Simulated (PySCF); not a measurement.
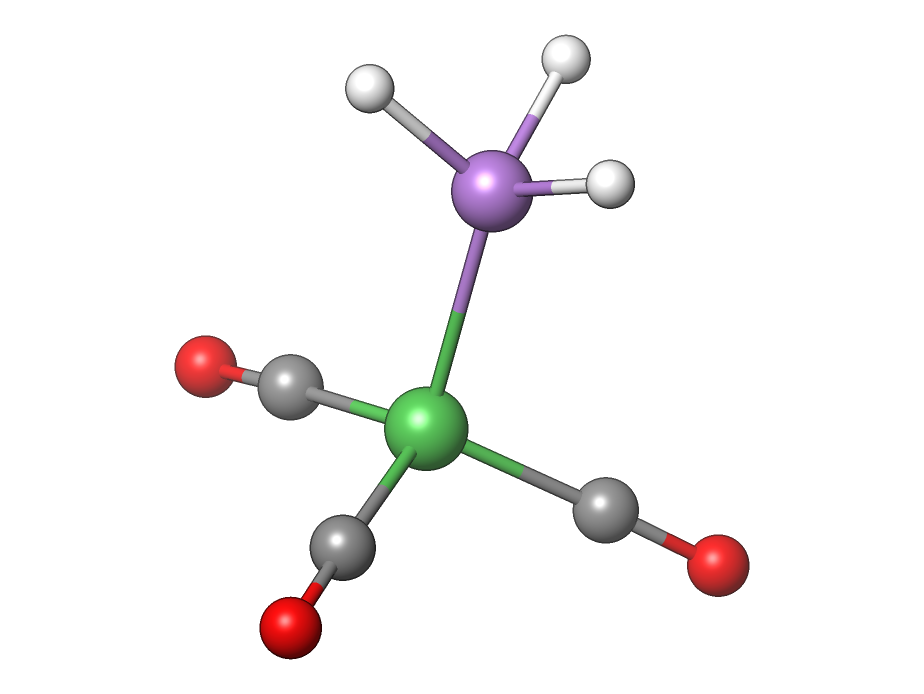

Source: calculation with PySCF.

Rendered structure (ball-and-stick style). Colours: nickel green, arsenic purple, hydrogen white, carbon grey, oxygen red.

Charge 0, singlet.

What does the picture show?

Formula C₃H₃AsNiO₃. As SMILES it reads `[O+]#[C-]->[Ni](<-[AsH3])(<-[C-]#[O+])<-[C-]#[O+]`. Coordination, clear cases only: 1 Ni tetrahedral; 3 C linear.

The PBE0-D3(BJ)/def2-SVP geometry optimisation behind this (11 atoms in its input) took 2.7 min of wall time on one thread of Arm Neoverse V2, with a peak memory of 0.73 GiB. The host was shared with other jobs.
